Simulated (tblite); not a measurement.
## Geometry relaxation of C2H8AlNSi2 (part 1 of 4)

C2H8AlNSi2, SMILES C#C[SiH2][N]([AlH2])[SiH3], computed with GFN2-xTB geometry optimisation, gas phase (tblite 0.8.0).

It belongs to a series of runs on one base structure; here: H on Si replaced by ethynyl.

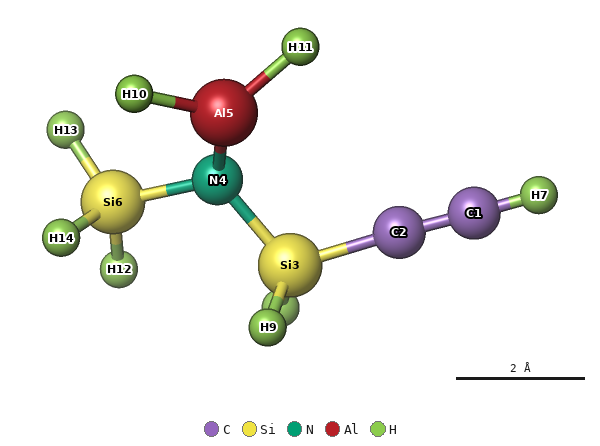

**Figure 1.** The structure as given in the input (ball-and-stick view, seen at a tilt; atoms are numbered from 1 in the order of the input). Sticks mark near contacts. Bond lengths as drawn: Al–H 1.61 to 1.62 Å, Al–N 1.88 Å, C–C 1.22 Å, C–H 1.06 Å, C–Si 1.80 Å, H–Si 1.44 to 1.48 Å and N–Si 1.77 Å.

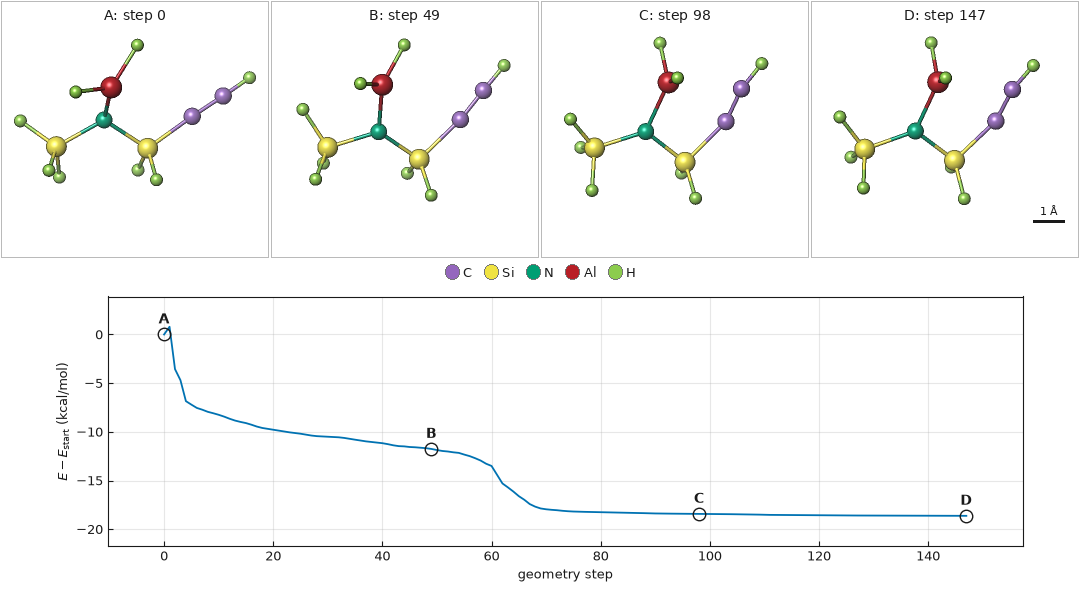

**Figure 2.** Frames of the relaxation (ball-and-stick view, seen at a tilt) above the curves, on which the letters mark them (steps are counted from 0).

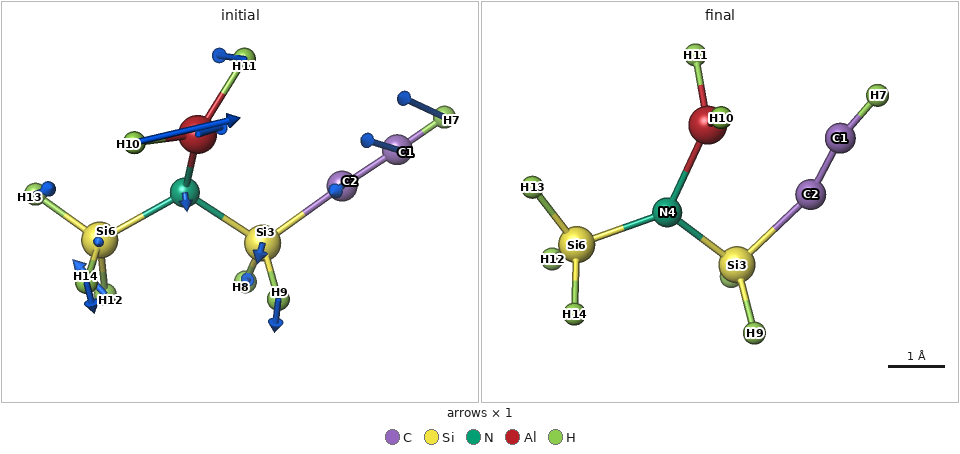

**Figure 3.** Before (left) and after (right) the relaxation, at one scale (ball-and-stick view, seen at a tilt). The blue arrows give the displacements, at true length. The largest move after the best rigid fit is that of H10, 2.05 Å. Largest moves by element: H 2.05 Å, C 1.31 Å, Al 1.06 Å, Si 0.42 Å, N 0.36 Å. Distances before and after: C2–Si3 1.798 → 1.881 Å, Al5–H10 1.619 → 1.548 Å, Al5–H11 1.610 → 1.548 Å, Si3–N4 1.769 → 1.730 Å. Among the angles that change: C2–Si3–N4 113.0° → 94.3°, C1–C2–Si3 177.7° → 160.4°, Al5–N4–Si6 115.4° → 130.9°. The energy falls by 18.6 kcal/mol in 147 geometry steps. Largest force component: 2.4 eV/Å at the start, 0.008 eV/Å at the end. (Atoms are counted from 1 in the order of the input.)

The input that produced these results follows, with the program's output.

### Input file
```
{"job": {"kind": "relax", "xc": "GFN2-xTB", "basis": "xTB"}, "charge": 0, "multiplicity": 1}
C      3.380800     1.045100     0.443500
C      2.384300     0.345000     0.488800
Si     0.954600    -0.739900     0.588600
N     -0.519100    -0.003300    -0.055000
Al    -1.028000     1.639800     0.706200
Si    -1.845500    -1.132300    -0.383400
H      4.238800     1.659900     0.380000
H      1.259800    -1.966000    -0.154300
H      0.691600    -1.128300     1.976200
H     -2.581600     1.758500     1.144400
H     -0.248600     3.017700     0.412200
H     -1.253100    -2.456500    -0.700700
H     -2.765500    -0.723600    -1.415200
H     -2.669300    -1.316700     0.826700
```

The first line tells a small driver script what to run in tblite; the rest is the geometry in Å.

Launch command:
```bash
OMP_NUM_THREADS=1 python <driver script> task.json out
```

### Log
```
step      E/eV     max force
  0    -429.49900    3.107
  1    -429.46453    6.806
  2    -429.65326    1.038
  3    -429.70256    0.864
  4    -429.79595    0.800
  5    -429.81138    0.404
  6    -429.82615    0.259
  7    -429.83401    0.417
  8    -429.84338    0.331
  9    -429.84972    0.194
 10    -429.85669    0.224
 11    -429.86483    0.359
 12    -429.87422    0.376
 13    -429.88243    0.214
 14    -429.88845    0.242
 15    -429.89359    0.234
 16    -429.90086    0.338
 17    -429.90914    0.281
 18    -429.91542    0.215
 19    -429.91932    0.169
 20    -429.92277    0.203
 21    -429.92681    0.215
 22    -429.93123    0.172
 23    -429.93494    0.182
 24    -429.93797    0.148
 25    -429.94101    0.173
 26    -429.94498    0.226
 27    -429.94917    0.224
 28    -429.95185    0.136
 29    -429.95308    0.082
 30    -429.95394    0.076
 31    -429.95512    0.092
 32    -429.95698    0.133
 33    -429.95974    0.143
 34    -429.96343    0.204
 35    -429.96761    0.215
 36    -429.97161    0.165
 37    -429.97512    0.176
 38    -429.97788    0.147
 39    -429.98020    0.135
 40    -429.98319    0.168
 41    -429.98749    0.195
 42    -429.99263    0.183
 43    -429.99626    0.421
 44    -429.99738    0.278
 45    -430.00018    0.110
 46    -430.00141    0.139
 47    -430.00330    0.156
 48    -430.00547    0.163
 49    -430.00890    0.185
 50    -430.01377    0.239
 51    -430.01791    0.216
 52    -430.02023    0.591
 53    -430.02383    0.209
 54    -430.02635    0.126
 55    -430.03394    0.367
 56    -430.04083    0.581
 57    -430.05009    0.536
 58    -430.06053    0.623
 59    -430.07461    0.306
 60    -430.08461    0.438
 61    -430.12380    0.914
 62    -430.16258    0.609
 63    -430.18006    0.651
 64    -430.19864    0.377
 65    -430.21915    0.344
 66    -430.23518    0.315
 67    -430.25438    0.313
 68    -430.26593    0.252
 69    -430.27393    0.181
 70    -430.27761    0.111
 71    -430.27997    0.114
 72    -430.28179    0.123
 73    -430.28437    0.144
 74    -430.28628    0.121
 75    -430.28760    0.106
 76    -430.28840    0.067
 77    -430.28901    0.063
 78    -430.28950    0.057
 79    -430.28999    0.054
 80    -430.29054    0.050
 81    -430.29117    0.048
 82    -430.29179    0.067
 83    -430.29228    0.053
 84    -430.29262    0.047
 85    -430.29297    0.043
 86    -430.29344    0.067
 87    -430.29410    0.094
 88    -430.29489    0.084
 89    -430.29563    0.072
 90    -430.29620    0.046
 91    -430.29660    0.050
 92    -430.29688    0.043
 93    -430.29709    0.030
 94    -430.29727    0.035
 95    -430.29748    0.043
 96    -430.29772    0.050
 97    -430.29797    0.055
 98    -430.29820    0.040
 99    -430.29835    0.030
100    -430.29845    0.029
101    -430.29855    0.031
102    -430.29872    0.050
103    -430.29904    0.067
104    -430.29954    0.075
105    -430.30007    0.072
106    -430.30043    0.058
107    -430.30066    0.055
108    -430.30092    0.047
109    -430.30141    0.088
110    -430.30207    0.102
111    -430.30257    0.063
112    -430.30277    0.044
113    -430.30285    0.030
114    -430.30295    0.043
115    -430.30320    0.055
116    -430.30358    0.059
117    -430.30389    0.045
118    -430.30408    0.036
119    -430.30419    0.029
120    -430.30433    0.033
121    -430.30451    0.037
122    -430.30470    0.044
123    -430.30486    0.042
124    -430.30500    0.043
125    -430.30514    0.043
126    -430.30527    0.037
127    -430.30538    0.021
128    -430.30547    0.022
129    -430.30559    0.032
130    -430.30577    0.042
131    -430.30599    0.039
132    -430.30615    0.042
133    -430.30620    0.016
134    -430.30623    0.013
135    -430.30626    0.016
136    -430.30631    0.025
137    -430.30638    0.029
138    -430.30645    0.025
139    -430.30650    0.013
140    -430.30652    0.012
141    -430.30653    0.013
142    -430.30655    0.016
143    -430.30658    0.017
144    -430.30664    0.018
145    -430.30670    0.018
146    -430.30675    0.014
147    -430.30678    0.008
```

### Trajectory as extended XYZ (Å, eV, eV/Å), 57 of the 148 frames kept, from step=0 to step=147
```
14
Properties=species:S:1:pos:R:3:forces:R:3 step=0 energy=-429.49900
C     3.3808    1.0451    0.4435   -1.2280  -0.8150   0.0170
C     2.3843    0.3450    0.4888    2.3810   1.9920  -0.1280
Si    0.9546   -0.7399    0.5886   -1.3350  -1.0110  -0.1390
N    -0.5191   -0.0033   -0.0550   -0.2720   0.3550   0.6720
Al   -1.0280    1.6398    0.7062   -0.4260  -0.1170  -1.3210
Si   -1.8455   -1.1323   -0.3834    0.4350  -0.3380   0.5970
H     4.2388    1.6599    0.3800   -0.1500  -0.1260   0.0290
H     1.2598   -1.9660   -0.1543    0.0260   0.0040  -0.1410
H     0.6916   -1.1283    1.9762    0.1040  -0.0120   0.3270
H    -2.5816    1.7585    1.1444    0.7250  -0.0090   0.1350
H    -0.2486    3.0177    0.4122   -0.1850  -0.6170   0.3800
H    -1.2531   -2.4565   -0.7007   -0.0990   0.3530  -0.0330
H    -2.7655   -0.7236   -1.4152   -0.0110   0.3630  -0.4180
H    -2.6693   -1.3167    0.8267    0.0360  -0.0220   0.0230
14
Properties=species:S:1:pos:R:3:forces:R:3 step=3 energy=-429.70256
C     3.3872    1.0517    0.4414   -0.5020  -0.3030  -0.0050
C     2.3969    0.3668    0.4878    0.0740   0.2510  -0.0120
Si    0.9264   -0.7609    0.5853    0.1500   0.0960   0.1030
N    -0.5327    0.0073   -0.0282   -0.1820  -0.0960   0.3180
Al   -1.0472    1.6386    0.6497   -0.3210   0.1220  -0.7930
Si   -1.8357   -1.1405   -0.3646   -0.1700   0.0870   0.0490
H     4.2376    1.6582    0.3810    0.2050   0.1330   0.0050
H     1.2609   -1.9685   -0.1628   -0.0080  -0.0620  -0.1820
H     0.6962   -1.1292    1.9906    0.0890  -0.0150   0.1580
H    -2.5497    1.7580    1.1502    0.4610  -0.0010   0.0860
H    -0.2568    2.9899    0.4285   -0.1060  -0.4300   0.2200
H    -1.2556   -2.4440   -0.7030    0.0290   0.0930  -0.0710
H    -2.7596   -0.7094   -1.4275    0.3110   0.1820   0.0030
H    -2.6684   -1.3183    0.8294   -0.0290  -0.0570   0.1200
14
Properties=species:S:1:pos:R:3:forces:R:3 step=5 energy=-429.81138
C     3.3816    1.0539    0.4379   -0.2620  -0.1200  -0.0080
C     2.3808    0.3812    0.4875    0.2610   0.3060  -0.0340
Si    0.9245   -0.7643    0.5931    0.1090  -0.0230   0.1630
N    -0.5547    0.0017    0.0151    0.1380  -0.3520  -0.0080
Al   -1.0864    1.6477    0.5469   -0.0200  -0.0650  -0.1020
Si   -1.8452   -1.1386   -0.3489   -0.1720  -0.0070  -0.0270
H     4.2472    1.6634    0.3827   -0.2270  -0.1590   0.0230
H     1.2601   -1.9734   -0.1834   -0.0830   0.1750  -0.0100
H     0.7075   -1.1309    2.0121    0.1070   0.0140  -0.0760
H    -2.4925    1.7581    1.1616   -0.1000   0.0560   0.0500
H    -0.2694    2.9374    0.4565    0.1200   0.0530  -0.0580
H    -1.2545   -2.4281   -0.7109    0.0270   0.0240  -0.0600
H    -2.7282   -0.6836   -1.4350    0.2060   0.1740   0.0190
H    -2.6714   -1.3248    0.8424   -0.1050  -0.0760   0.1290
14
Properties=species:S:1:pos:R:3:forces:R:3 step=8 energy=-429.84338
C     3.3707    1.0564    0.4347    0.1310   0.1280  -0.0060
C     2.3691    0.3991    0.4854   -0.3080  -0.1200   0.0180
Si    0.9392   -0.7660    0.6116   -0.0890  -0.0210  -0.0480
N    -0.5498   -0.0359    0.0293   -0.0650   0.0750  -0.0100
Al   -1.0973    1.6352    0.5015    0.1190  -0.1220   0.1420
Si   -1.8638   -1.1446   -0.3394    0.0640  -0.0970   0.1190
H     4.2322    1.6529    0.3853    0.1100   0.0970  -0.0160
H     1.2502   -1.9532   -0.1924    0.0070   0.0260  -0.0410
H     0.7266   -1.1313    2.0160    0.0960  -0.0430   0.1430
H    -2.4870    1.7658    1.1700   -0.0500   0.0240  -0.0760
H    -0.2579    2.9253    0.4557    0.0430  -0.0470  -0.1410
H    -1.2528   -2.4190   -0.7216   -0.0410  -0.0240  -0.0400
H    -2.6938   -0.6478   -1.4393    0.0500   0.1820  -0.0310
H    -2.6864   -1.3374    0.8612   -0.0680  -0.0580  -0.0140
14
Properties=species:S:1:pos:R:3:forces:R:3 step=10 energy=-429.85669
C     3.3639    1.0596    0.4334   -0.1370  -0.0480   0.0140
C     2.3543    0.4079    0.4849    0.1150   0.1430   0.0070
Si    0.9401   -0.7690    0.6187   -0.1320   0.0020   0.0040
N    -0.5488   -0.0521    0.0307   -0.1190   0.0940   0.0440
Al   -1.0895    1.6187    0.5012    0.0170   0.1150   0.1800
Si   -1.8695   -1.1548   -0.3282   -0.0130   0.0440  -0.0400
H     4.2297    1.6530    0.3853    0.0460   0.0640  -0.0190
H     1.2452   -1.9390   -0.1983    0.0540  -0.1080  -0.0910
H     0.7438   -1.1346    2.0258    0.0840  -0.0490   0.1330
H    -2.4952    1.7719    1.1671    0.1030  -0.0160  -0.1300
H    -0.2462    2.9213    0.4400   -0.0280  -0.1840  -0.1240
H    -1.2550   -2.4184   -0.7299   -0.0490  -0.0830  -0.0320
H    -2.6734   -0.6167   -1.4419    0.0960   0.0820   0.1180
H    -2.7001   -1.3485    0.8691   -0.0370  -0.0550  -0.0620
14
Properties=species:S:1:pos:R:3:forces:R:3 step=13 energy=-429.88243
C     3.3474    1.0721    0.4321   -0.1230  -0.0320   0.0190
C     2.3260    0.4350    0.4866    0.1770   0.0960   0.0280
Si    0.9278   -0.7749    0.6339    0.1210   0.0070   0.0430
N    -0.5647   -0.0690    0.0473    0.0250  -0.0290   0.2110
Al   -1.0757    1.6037    0.5196   -0.0900   0.1210   0.0260
Si   -1.8820   -1.1690   -0.3131   -0.0280   0.0800  -0.1470
H     4.2256    1.6595    0.3825   -0.1780  -0.0640  -0.0140
H     1.2431   -1.9259   -0.2218    0.0160  -0.0020   0.0550
H     0.7910   -1.1479    2.0616    0.0470  -0.0050  -0.1350
H    -2.4920    1.7817    1.1430    0.0810  -0.0010  -0.0450
H    -0.2266    2.8838    0.3922    0.0360  -0.0770  -0.0660
H    -1.2692   -2.4269   -0.7504   -0.1040  -0.0160   0.0170
H    -2.6198   -0.5433   -1.4289    0.0000  -0.0320   0.1490
H    -2.7314   -1.3793    0.8732    0.0200  -0.0460  -0.1410
14
Properties=species:S:1:pos:R:3:forces:R:3 step=16 energy=-429.90086
C     3.3293    1.0847    0.4333    0.1410   0.1090   0.0010
C     2.3099    0.4550    0.4936   -0.2590  -0.2120   0.0460
Si    0.9354   -0.7778    0.6481    0.0310  -0.0360  -0.0550
N    -0.5748   -0.0835    0.0960    0.0380  -0.0260   0.1860
Al   -1.0768    1.6038    0.5290    0.0810  -0.1470  -0.1080
Si   -1.8886   -1.1700   -0.3154    0.1580  -0.0120   0.1140
H     4.2043    1.6617    0.3776    0.0710   0.1250  -0.0270
H     1.2447   -1.9167   -0.2306    0.0170   0.0330   0.0910
H     0.8332   -1.1598    2.0707    0.0250  -0.0390  -0.0590
H    -2.4792    1.7905    1.1210   -0.1480   0.0730   0.0740
H    -0.2057    2.8450    0.3479    0.0990   0.0920  -0.0520
H    -1.2963   -2.4342   -0.7635   -0.0730   0.0190  -0.0050
H    -2.5845   -0.4898   -1.4034   -0.1740   0.0540  -0.0930
H    -2.7516   -1.4093    0.8535   -0.0060  -0.0320  -0.1140
14
Properties=species:S:1:pos:R:3:forces:R:3 step=18 energy=-429.91542
C     3.3092    1.0984    0.4354    0.0710   0.0520  -0.0030
C     2.2891    0.4697    0.5040   -0.0430  -0.0690   0.0100
Si    0.9470   -0.7850    0.6606   -0.0570  -0.0770  -0.0050
N    -0.5797   -0.1047    0.1619   -0.0250  -0.0310   0.0420
Al   -1.0718    1.5940    0.5321    0.0790  -0.0270  -0.0920
Si   -1.8853   -1.1700   -0.3120    0.0350   0.0360   0.0580
H     4.1837    1.6721    0.3703    0.1180   0.1780  -0.0240
H     1.2474   -1.9038   -0.2313    0.0580  -0.0930  -0.0140
H     0.8797   -1.1754    2.0724    0.0110  -0.1040   0.1130
H    -2.4798    1.8062    1.1044   -0.1200   0.0910   0.0740
H    -0.1745    2.8136    0.2963    0.0400   0.0540  -0.0270
H    -1.3305   -2.4407   -0.7777    0.0140   0.0090  -0.0550
H    -2.5616   -0.4312   -1.3819   -0.1240  -0.0050  -0.0540
H    -2.7737   -1.4436    0.8234   -0.0550  -0.0130  -0.0220
14
Properties=species:S:1:pos:R:3:forces:R:3 step=21 energy=-429.92681
C     3.3036    1.1115    0.4369   -0.0390  -0.0050  -0.0070
C     2.2859    0.4727    0.5118    0.2080   0.0540  -0.0160
Si    0.9524   -0.7998    0.6693    0.0990  -0.0230   0.0940
N    -0.5842   -0.1184    0.2117    0.0150  -0.0200  -0.0660
Al   -1.0659    1.5924    0.5231   -0.0920   0.0940   0.0540
Si   -1.8814   -1.1639   -0.3096   -0.1600  -0.0290  -0.0790
H     4.1777    1.6986    0.3627   -0.1260   0.0150   0.0040
H     1.2584   -1.9120   -0.2305    0.0330  -0.0660  -0.0150
H     0.9062   -1.1995    2.0824    0.0070  -0.0950   0.0590
H    -2.4893    1.8274    1.1031    0.0930   0.0650  -0.0300
H    -0.1518    2.8018    0.2632   -0.0140   0.0020  -0.0290
H    -1.3509   -2.4414   -0.7919    0.0510   0.0680  -0.0620
H    -2.5698   -0.4055   -1.3719   -0.0030  -0.0590   0.0440
H    -2.7916   -1.4645    0.7975   -0.0740   0.0000   0.0480
```

The GFN2-xTB geometry optimisation behind this (14 atoms in its input) took 1.9 s on one thread of Intel Xeon Platinum 8259CL, with a peak memory of 0.18 GiB. The host was shared with other jobs, which can slow a run.
